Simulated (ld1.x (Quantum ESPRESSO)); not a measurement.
**A TM potential for Pm, from input to tests**

Task: generate the file, and judge it by its errors in other configurations, its logarithmic derivatives, its ghosts and its cutoff.

Method: ld1.x (Quantum ESPRESSO) 7.5, PBE, scalar-relativistic.

### 1 Starting point

Typed settings, in words:

* element: promethium (Pm, Z = 61)
* type: norm-conserving Troullier–Martins (Kleinman–Bylander form)
* frozen core: [Xe]
* valence charge: 7
* reference configuration: 4f5 5d0 6s2 6p0
* partial waves: 6s (bound): rc 3.60 bohr; 6p (bound, empty): rc 4.05 bohr; 5d (bound, empty): rc 3.35 bohr; 4f (bound): rc 1.40 bohr
* local potential: all-electron potential smoothed inside 1.35 bohr (lloc = -2)
* core correction: a·sin(br)/r model core inside 1.10 bohr

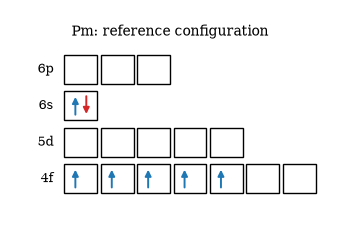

The outer shells as boxes. The arrows follow Hund's rule for the drawing; the calculation itself is spin-unpolarised.

An earlier all-electron run gives the scale for the radii.

All-electron outer shells of the reference configuration (PBE, scalar-relativistic, ld1.x):

```csv
shell,level (eV),outermost node (bohr),outermost maximum (bohr)
5s,-41.87,0.70,1.29
5p,-22.67,0.75,1.46
6s,-3.54,1.74,3.72
4f,-2.15,–,0.64
5d,-1.80,0.86,2.20
6p,-1.22,2.10,5.02
```

### 2 Generation

Input file Pm.in:

```
 &input
   title='Pm', zed=61., rel=1, dft='PBE', iswitch=3,
   config='[Xe] 4f5 5d0 6s2 6p0',
   nld=4, rlderiv=4.40, eminld=-2.0, emaxld=5.0, deld=0.02
 /
 &inputp
   pseudotype=2, tm=.true., lloc=-2, rcloc=1.35,
   nlcc=.true., rcore=1.10,
   file_pseudopw='Pm.UPF', file_wfcaegen='ae.wfc', file_wfcncgen='nc.wfc', file_beta='beta', file_chi='chi'
 /
4
6S  1  0   2.00   0.00  3.60  3.60  0.0
6P  2  1   0.00   0.00  4.05  4.05  0.0
5D  3  2   0.00   0.00  3.35  3.35  0.0
4F  4  3   5.00   0.00  1.40  1.40  0.0
 &test
   configts(1)='4f5 5d0 6s2 6p0'
 /
```

On the command line:

```
$ ld1.x < Pm.in > Pm.out
```

What the program wrote to Pm.out (without the banner and most projector matrices):

```text
     Program LD1 v.7.5
     --------------------------- All-electron run ----------------------------

     Pm
     scalar relativistic calculation

     atomic number is 61.00
     dft =PBE   lsd =0 sic =0 latt =0  beta=0.20 tr2=1.0E-14
     Exchange-correlation= PBE
                           (   1   4   3   4   0   0   0)
     mesh =1259 r(mesh) = 100.89962 a.u. xmin = -7.00 dx = 0.01250
     1 Ry =  13.60569312 eV, c = 137.03599908

     n l     nl                  e(Ry)          e(Ha)          e(eV)
     1 0     1S 1( 2.00)     -3309.2406     -1654.6203    -45024.5119
     2 0     2S 1( 2.00)      -538.0379      -269.0189     -7320.3782
     2 1     2P 1( 6.00)      -480.4554      -240.2277     -6536.9290
     3 0     3S 1( 2.00)      -117.3281       -58.6640     -1596.3299
     3 1     3P 1( 6.00)       -99.2502       -49.6251     -1350.3677
     4 0     4S 1( 2.00)       -23.3280       -11.6640      -317.3940
     4 1     4P 1( 6.00)       -17.3969        -8.6985      -236.6970
     3 2     3D 1(10.00)       -74.4846       -37.2423     -1013.4152
     5 0     5S 1( 2.00)        -3.0775        -1.5388       -41.8717
     5 1     5P 1( 6.00)        -1.6663        -0.8331       -22.6710
     4 2     4D 1(10.00)        -9.0225        -4.5113      -122.7576
     4 3     4F 1( 5.00)        -0.1582        -0.0791        -2.1523
     5 2     5D 1( 0.00)        -0.1325        -0.0662        -1.8027
     6 0     6S 1( 2.00)        -0.2603        -0.1302        -3.5419
     6 1     6P 1( 0.00)        -0.0897        -0.0448        -1.2198

     final scf error:  4.2E-15 reached in  32 iterations

     Etot =  -20041.139296 Ry,  -10020.569648 Ha, -272673.591101 eV

     Ekin =   21377.325812 Ry,   10688.662906 Ha,  290853.334783 eV
     Encl =  -48731.525912 Ry,  -24365.762956 Ha, -663026.186972 eV
     Eh   =    7770.315099 Ry,    3885.157549 Ha,  105720.522701 eV
     Exc  =    -457.254295 Ry,    -228.627147 Ha,   -6221.261614 eV

     normalization and overlap integrals

     s(1S/1S) =  1.000000  <r> =   0.0232  <r2> =    0.0007  r(max) =   0.0148
     s(2S/2S) =  1.000000  <r> =   0.0990  <r2> =    0.0116  r(max) =   0.0843
     s(2P/2P) =  1.000000  <r> =   0.0871  <r2> =    0.0093  r(max) =   0.0673
     s(3S/3S) =  1.000000  <r> =   0.2605  <r2> =    0.0775  r(max) =   0.2379
     s(3P/3P) =  1.000000  <r> =   0.2588  <r2> =    0.0776  r(max) =   0.2350
     s(4S/4S) =  1.000000  <r> =   0.5929  <r2> =    0.3966  r(max) =   0.5497
     s(4P/4P) =  1.000000  <r> =   0.6278  <r2> =    0.4481  r(max) =   0.5779
     s(3D/3D) =  1.000000  <r> =   0.2362  <r2> =    0.0657  r(max) =   0.1924
     s(5S/5S) =  1.000000  <r> =   1.4405  <r2> =    2.3351  r(max) =   1.2861
     s(5P/5P) =  1.000000  <r> =   1.6938  <r2> =    3.2647  r(max) =   1.4574
     s(4D/4D) =  1.000000  <r> =   0.6882  <r2> =    0.5498  r(max) =   0.6000
     s(4F/4F) =  1.000000  <r> =   1.0687  <r2> =    1.6306  r(max) =   0.6387
     s(5D/5D) =  1.000000  <r> =   3.3295  <r2> =   13.9176  r(max) =   2.2015
     s(6S/6S) =  1.000000  <r> =   4.3769  <r2> =   21.7639  r(max) =   3.7215
     s(6P/6P) =  1.000000  <r> =   6.1009  <r2> =   42.8032  r(max) =   5.0235

     ------------------------ End of All-electron run ------------------------

     --------------------- Generating NC pseudopotential ---------------------

      Generating local potential from pseudized AE potential:
      Matching radius rcloc =   1.3500
      Enforcing V''(0)=0 (lloc=-2)

      Local pseudo, rcloc= 1.335 Estimated cut-off energy=    17.56 Ry

      Computing core charge for nlcc:

       r > 1.11 : true rho core
       r < 1.11 : rho core = a sin(br)/r    a=  12.23  b=   2.13

      Integrated core pseudo-charge :  14.09

      Wfc   6S  rcut= 3.630  Using Troullier-Martins method

      Wfc   6P  rcut= 4.011  Using Troullier-Martins method

      Wfc   5D  rcut= 3.367  Using Troullier-Martins method

      Wfc   4F  rcut= 1.404  Using Troullier-Martins method

     ------------------- End of pseudopotential generation -------------------

     [... the all-electron block is printed once more ...]


     Computing logarithmic derivative in   4.40568
     Computing logarithmic derivative in   4.40568
     Computing the partial wave expansion
     R is outside the sphere for l=    0 j= 0.00
     R is outside the sphere for l=    1 j= 0.00
     R is outside the sphere for l=    2 j= 0.00
     R is outside the sphere for l=    3 j= 0.00

     ---------------------- Testing the pseudopotential ----------------------

     Pm
     scalar relativistic calculation

     atomic number is 61.00   valence charge is  7.00
     dft =PBE   lsd =0 sic =0 latt =0  beta=0.20 tr2=1.0E-14
     mesh =1259 r(mesh) = 100.89962 xmin = -7.00 dx = 0.01250

     n l     nl             e AE (Ry)        e PS (Ry)    De AE-PS (Ry)
     4 3     4F   1( 5.00)       -0.15819       -0.15818       -0.00001
     3 2     5D   1( 0.00)       -0.13249       -0.13249       -0.00000
     1 0     6S   1( 2.00)       -0.26032       -0.26032        0.00000
     2 1     6P   1( 0.00)       -0.08965       -0.08965       -0.00000

     eps = 8.5E-15  iter =  7

     Etot =  -20041.139296 Ry,  -10020.569648 Ha, -272673.591101 eV
     Etotps =   -46.477577 Ry,     -23.238789 Ha,    -632.359654 eV

     Ekin =     111.388242 Ry,      55.694121 Ha,    1515.514233 eV
     Encl =     -96.138610 Ry,     -48.069305 Ha,   -1308.032422 eV
     Ehrt =      27.465106 Ry,      13.732553 Ha,     373.681797 eV
     Ecxc =     -29.449137 Ry,     -14.724569 Ha,    -400.675924 eV
     (Ecc =     -18.442981 Ry,      -9.221491 Ha,    -250.929543 eV)
     Epseu=     -59.743177 Ry,     -29.871589 Ha,    -812.847338 eV

     ---------------------- End of pseudopotential test ----------------------
```

It took 6.5 s on 1 thread of AMD EPYC 7R43, shared host. This counts the later configuration tests of the new file too.

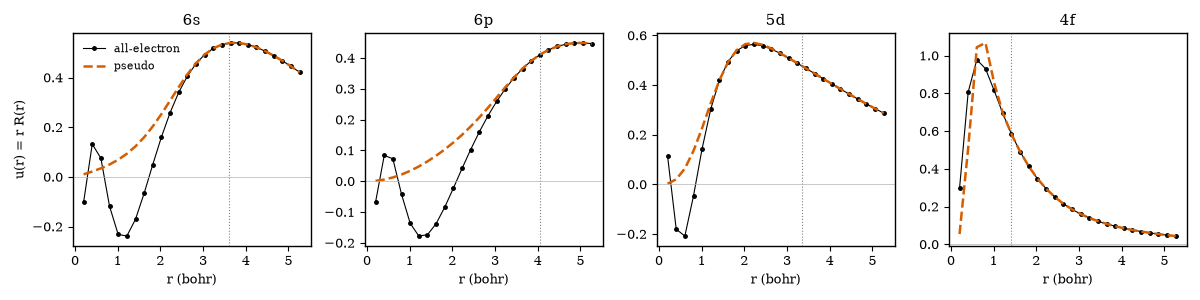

Bound waves of the atom and their pseudo partners (6s, 6p, 5d, 4f), with the matching radii dotted. The curves join 26 sampled radii, too few to resolve the innermost nodes.

### 3 Transferability test

Input file Pm.test.in:

```
 &input
   title='Pm', zed=61., rel=1, dft='PBE', iswitch=2,
   config='[Xe] 4f5 5d0 6s2 6p0'
 /
 &test
   file_pseudo='Pm.UPF', nconf=8,
   configts(1)='4f5 5d0 6s2 6p0',
   configts(2)='4f5 5d0 6s1 6p0',
   configts(3)='4f5 5d0 6s0 6p0',
   configts(4)='4f4 5d0 6s0 6p0',
   configts(5)='4f4 5d0 6s2 6p0',
   configts(6)='4f5 5d0.5 6s1.5 6p0',
   configts(7)='4f4 5d1 6s1 6p0',
   configts(8)='4f5 5d0 6s0 6p2'
 /
```

On the command line:

```
$ ld1.x < Pm.test.in > Pm.test.out
```

Pm.test.out, the pseudopotential blocks, each with the warnings that came before it:

```text
     ---------------------- Testing the pseudopotential ----------------------

     Pm
     scalar relativistic calculation

     atomic number is 61.00   valence charge is  7.00
     dft =PBE   lsd =0 sic =0 latt =0  beta=0.20 tr2=1.0E-14
     mesh =1259 r(mesh) = 100.89962 xmin = -7.00 dx = 0.01250

     n l     nl             e AE (Ry)        e PS (Ry)    De AE-PS (Ry)
     4 3     4F   1( 5.00)       -0.15819       -0.15818       -0.00001
     3 2     5D   1( 0.00)       -0.13249       -0.13249       -0.00000
     1 0     6S   1( 2.00)       -0.26032       -0.26032        0.00000
     2 1     6P   1( 0.00)       -0.08965       -0.08965       -0.00000

     eps = 6.4E-15  iter =  7

     Etot =  -20041.139296 Ry,  -10020.569648 Ha, -272673.591102 eV
     Etotps =   -46.477577 Ry,     -23.238789 Ha,    -632.359655 eV

     Ekin =     111.388242 Ry,      55.694121 Ha,    1515.514232 eV
     Encl =     -96.138610 Ry,     -48.069305 Ha,   -1308.032422 eV
     Ehrt =      27.465106 Ry,      13.732553 Ha,     373.681797 eV
     Ecxc =     -29.449137 Ry,     -14.724569 Ha,    -400.675924 eV
     (Ecc =     -18.442981 Ry,      -9.221491 Ha,    -250.929543 eV)
     Epseu=     -59.743177 Ry,     -29.871589 Ha,    -812.847337 eV

     ---------------------- End of pseudopotential test ----------------------

     BEWARE! Errors in PS-KS equations
     Warning: n=2, l=1 expected 0 nodes, found 1
     ---------------------- Testing the pseudopotential ----------------------

     Pm
     [...]
     n l     nl             e AE (Ry)        e PS (Ry)    De AE-PS (Ry)
     4 3     4F   1( 5.00)       -0.59916       -0.59474       -0.00442
     3 2     5D   1( 0.00)       -0.53395       -0.53389       -0.00006
     1 0     6S   1( 1.00)       -0.61079       -0.61156        0.00077
     2 1     6P   1( 0.00)       -0.38764       -0.40775        0.02011  !

     eps = 4.4E-15  iter = 13

     Etot =  -20040.707645 Ry,  -10020.353822 Ha, -272667.718180 eV
     Etotps =   -46.045609 Ry,     -23.022805 Ha,    -626.482431 eV
     dEtot_ae =       0.431652 Ry
     dEtot_ps =       0.431968 Ry,   Delta E=      -0.000316 Ry

     [...]
     ---------------------- End of pseudopotential test ----------------------

     Warning: n=1, l=0 expected 0 nodes, found 1
     ---------------------- Testing the pseudopotential ----------------------

     Pm
     [...]
     n l     nl             e AE (Ry)        e PS (Ry)    De AE-PS (Ry)
     4 3     4F   1( 5.00)       -1.11651       -1.11862        0.00211
     3 2     5D   1( 0.00)       -0.99993       -1.00818        0.00825  !
     1 0     6S   1( 0.00)       -0.99884       -1.10191        0.10306  !
     2 1     6P   1( 0.00)       -0.71435       -0.71435        0.00000

     eps = 2.1E-16  iter =  7

     Etot =  -20039.903542 Ry,  -10019.951771 Ha, -272656.777801 eV
     Etotps =   -45.237423 Ry,     -22.618712 Ha,    -615.486499 eV
     dEtot_ae =       1.235755 Ry
     dEtot_ps =       1.240154 Ry,   Delta E=      -0.004399 Ry

     [...]
     ---------------------- End of pseudopotential test ----------------------

     Warning: n=4, l=3 expected 0 nodes, found 1
     ---------------------- Testing the pseudopotential ----------------------

     Pm
     [...]
     n l     nl             e AE (Ry)        e PS (Ry)    De AE-PS (Ry)
     4 3     4F   1( 4.00)       -2.32653       -2.54922        0.22270  !
     3 2     5D   1( 0.00)       -1.78589       -1.86659        0.08070  !
     1 0     6S   1( 0.00)       -1.59068       -1.59068        0.00000
     2 1     6P   1( 0.00)       -1.22427       -1.22427        0.00000

     eps = 7.7E-17  iter =  7

     Etot =  -20038.198647 Ry,  -10019.099323 Ha, -272633.581522 eV
     Etotps =   -43.433564 Ry,     -21.716782 Ha,    -590.943742 eV
     dEtot_ae =       2.940650 Ry
     dEtot_ps =       3.044013 Ry,   Delta E=      -0.103364 Ry

     [...]
     ---------------------- End of pseudopotential test ----------------------

     BEWARE! Errors in PS-KS equations
     Warning: n=3, l=2 expected 0 nodes, found 2
     ---------------------- Testing the pseudopotential ----------------------

     Pm
     [...]
     n l     nl             e AE (Ry)        e PS (Ry)    De AE-PS (Ry)
     4 3     4F   1( 4.00)       -1.17081       -1.65512        0.48431  !
     3 2     5D   1( 0.00)       -0.73773       -0.73773        0.00000
     1 0     6S   1( 2.00)       -0.72188       -0.72188        0.00000
     2 1     6P   1( 0.00)       -0.46059       -0.46059        0.00000

     eps = 1.0E-22  iter =  6

     Etot =  -20040.497911 Ry,  -10020.248956 Ha, -272664.864612 eV
     Etotps =   -26.507206 Ry,     -13.253603 Ha,    -360.648906 eV
     dEtot_ae =       0.641385 Ry
     dEtot_ps =      19.970372 Ry,   Delta E=     -19.328986 Ry

     [...]
     ---------------------- End of pseudopotential test ----------------------

     ---------------------- Testing the pseudopotential ----------------------

     Pm
     [...]
     n l     nl             e AE (Ry)        e PS (Ry)    De AE-PS (Ry)
     4 3     4F   1( 5.00)       -0.11469       -0.10712       -0.00758  !
     3 2     5D   1( 0.50)       -0.10721       -0.10618       -0.00104
     1 0     6S   1( 1.50)       -0.24412       -0.24478        0.00066
     2 1     6P   1( 0.00)       -0.08184       -0.08269        0.00085

     eps = 7.2E-15  iter = 12

     Etot =  -20041.073057 Ry,  -10020.536529 Ha, -272672.689875 eV
     Etotps =   -46.410817 Ry,     -23.205408 Ha,    -631.451330 eV
     dEtot_ae =       0.066239 Ry
     dEtot_ps =       0.066761 Ry,   Delta E=      -0.000522 Ry

     [...]
     ---------------------- End of pseudopotential test ----------------------

     BEWARE! Errors in PS-KS equations
     ---------------------- Testing the pseudopotential ----------------------

     Pm
     [...]
     n l     nl             e AE (Ry)        e PS (Ry)    De AE-PS (Ry)
     4 3     4F   1( 4.00)       -1.00049       -1.66883        0.66834  !
     3 2     5D   1( 1.00)       -0.62818       -1.14668        0.51850  !
     1 0     6S   1( 1.00)       -0.65339       -0.65339        0.00000
     2 1     6P   1( 0.00)       -0.41185       -0.41185        0.00000

     eps = 8.1E-15  iter = 24

     Etot =  -20040.492897 Ry,  -10020.246448 Ha, -272664.796387 eV
     Etotps =   -45.585667 Ry,     -22.792833 Ha,    -620.224589 eV
     dEtot_ae =       0.646400 Ry
     dEtot_ps =       0.891911 Ry,   Delta E=      -0.245511 Ry

     [...]
     ---------------------- End of pseudopotential test ----------------------

     ---------------------- Testing the pseudopotential ----------------------

     Pm
     [...]
     n l     nl             e AE (Ry)        e PS (Ry)    De AE-PS (Ry)
     4 3     4F   1( 5.00)       -0.33170       -0.33762        0.00592  !
     3 2     5D   1( 0.00)       -0.26395       -0.26812        0.00417
     1 0     6S   1( 0.00)       -0.35318       -0.35467        0.00149
     2 1     6P   1( 2.00)       -0.16492       -0.16439       -0.00052

     eps = 5.6E-15  iter = 19

     Etot =  -20040.780176 Ry,  -10020.390088 Ha, -272668.705022 eV
     Etotps =   -46.116536 Ry,     -23.058268 Ha,    -627.447435 eV
     dEtot_ae =       0.359120 Ry
     dEtot_ps =       0.361042 Ry,   Delta E=      -0.001921 Ry

     [...]
     ---------------------- End of pseudopotential test ----------------------
```

3 tests gave no usable energy difference (4f5 5d0 6s1 6p0; 4f4 5d0 6s2 6p0; 4f4 5d1 6s1 6p0).

Energies count from the reference configuration 4f5 5d0 6s2 6p0; the error is all-electron less pseudo. A star marks tests that logged a warning. The frozen-core shift comes from a second all-electron run, not shown, with the core orbitals held at their reference shape; it is that run's ΔE less the relaxed one.

```tsv
valence configuration	charge	ΔE all-electron (eV)	error AE − PS (meV)	frozen-core shift (meV)
4f5 5d0 6s0 6p0 *	+2	16.813	-60	+58
4f4 5d0 6s0 6p0 *	+3	40.010	-1406	+1857
4f5 5d0.5 6s1.5 6p0	0	0.901	-7.1	+4.2
4f5 5d0 6s0 6p2	0	4.886	-26	+17
```

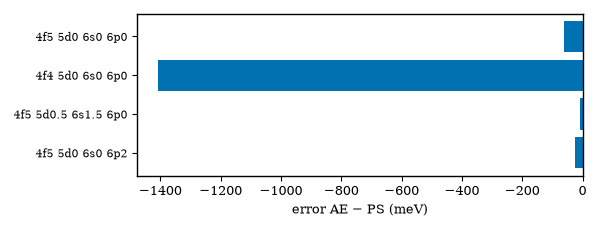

Error of the potential in each test configuration.

### 4 Does it scatter like the atom?

Taken from the files of the generation run. The phase is arctan(r·u′/u) with u = r·R, unwrapped, with energies in Ry. A pole is an energy at which the radial function vanishes at the test radius. The pseudo phase is shifted by a multiple of π to meet the all-electron one at the reference energy. Levels narrower than the energy grid can be missing from the poles. The last column is the largest difference on the grid between −1 and +1 Ry.

| channel | radius (bohr) | reference (Ry) | poles AE | poles PS | window around the reference with phases within 0.05 rad (Ry) | largest difference near zero (rad) |
| --- | --- | --- | --- | --- | --- | --- |
| s | 4.41 | -0.26 | 0.35, 3.41 | 0.28, 1.00, 3.97 | below 0.4 | 2.876 |
| p | 4.41 | -0.09 | -1.66, 0.95, 4.21 | 0.74, 2.35 | -1.6 to 0.6 | 0.088 |
| d | 4.41 | -0.13 | 0.05, 2.14 | 0.05, 2.14 | below 3.5 | 0.002 |
| f | 4.41 | -0.16 | -0.14, 1.55, 4.04 | -0.14, 1.56, 4.15 | below 2.4 | 0.011 |

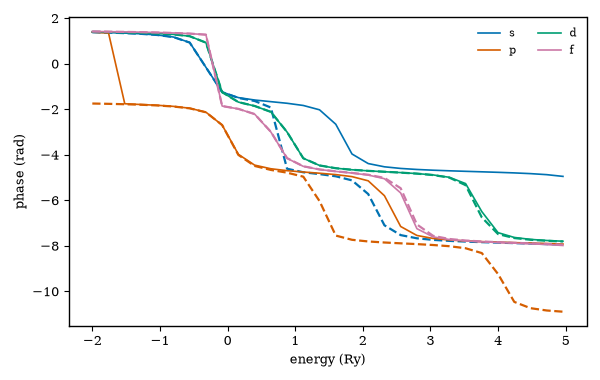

Phases by channel: all-electron solid, pseudo dashed.

### 5 Plane-wave convergence, by spherical Bessel functions

A separate test, outside the generator: the pseudo-atom's Hamiltonian at the reference potential is diagonalised in spherical Bessel functions j_l(qr) that vanish at 20 bohr, with q² up to the cutoff.

All-electron valence levels (Ry): 6s -0.2603, 6p -0.0896, 5d -0.1325, 4f -0.1582. The lowest levels of each channel (Ry) by cutoff; the last column sums, over occupied levels, occupation times the distance from the level at 400 Ry. A positive value at high cutoff is not a bound level.

| cutoff (Ry) | s #1 | s #2 | p #1 | p #2 | d #1 | f #1 | Σ f·Δε (mRy) |
| --- | --- | --- | --- | --- | --- | --- | --- |
| 8 | -6.2365 | -0.2601 | -1.6733 | -0.0896 | -0.1152 | 0.0901 | 1241.6 |
| 25 | -7.6716 | -0.2603 | -3.5817 | -0.0896 | -0.1325 | 0.0901 | 1241.1 |
| 50 | -7.6859 | -0.2603 | -3.6327 | -0.0896 | -0.1325 | 0.0900 | 1241.0 |
| 100 | -7.6865 | -0.2603 | -3.6332 | -0.0896 | -0.1325 | 0.0896 | 1239.0 |
| 180 | -7.6865 | -0.2603 | -3.6332 | -0.0896 | -0.1325 | -0.1564 | 8.8 |
| 300 | -7.6865 | -0.2603 | -3.6332 | -0.0896 | -0.1325 | -0.1581 | 0.4 |
| 400 | -7.6865 | -0.2603 | -3.6332 | -0.0896 | -0.1325 | -0.1582 | 0.0 |

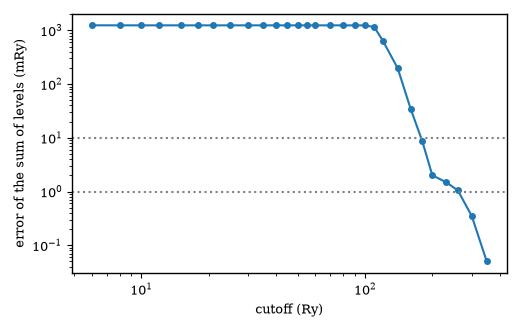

Occupation-weighted error of the valence levels against the cutoff; the dotted lines mark 10 and 1 mRy.

The sum stays within 10 mRy from 180 Ry and within 1 mRy from 300 Ry. The sum leaves out empty levels, which can need more. Ghost test: ghost states, bound below the all-electron valence or empty levels of the same l: s at -104.6 eV, p at -49.4 eV.

### 6 What came out

| quantity | value |
| --- | --- |
| cutoffs for 10 and 1 mRy, occupied levels | 180 Ry and 300 Ry |
| bound ghosts | s at -104.58 eV, p at -49.43 eV |
| largest test error (AE − PS) | -1406 meV, for 4f4 5d0 6s0 6p0 (one of 5 tests with a warning) (3 tests unsolved) |
| largest phase difference near zero energy, channels read | 2.876 rad |

In words: It has a bound ghost (s, p), a state that the atom doesn't have, and that rules the file out. By total energies transferability is poor: the largest error is 1406 meV on 40.0 eV, for 4f4 5d0 6s0 6p0. Freezing the core accounts for most of it. Of the tests 3 gave no usable energy difference, which is a warning in itself. It counts as very hard, with 180 Ry needed at the looser tolerance. The slowest occupied level is 4f: taken alone it needs 200 Ry to come within 1 mRy, against 8 Ry for 6s. Of the channels read, s scatters worst near zero energy, by up to 2.88 rad. A step near π is an extra or missing state, not a misfit of shape. The pseudo curves have a pole with no partner nearby in the atom's: s at 1.00 Ry. At positive energy that is a spurious or a displaced resonance. These are tests on the free atom; a crystal test is still owed.
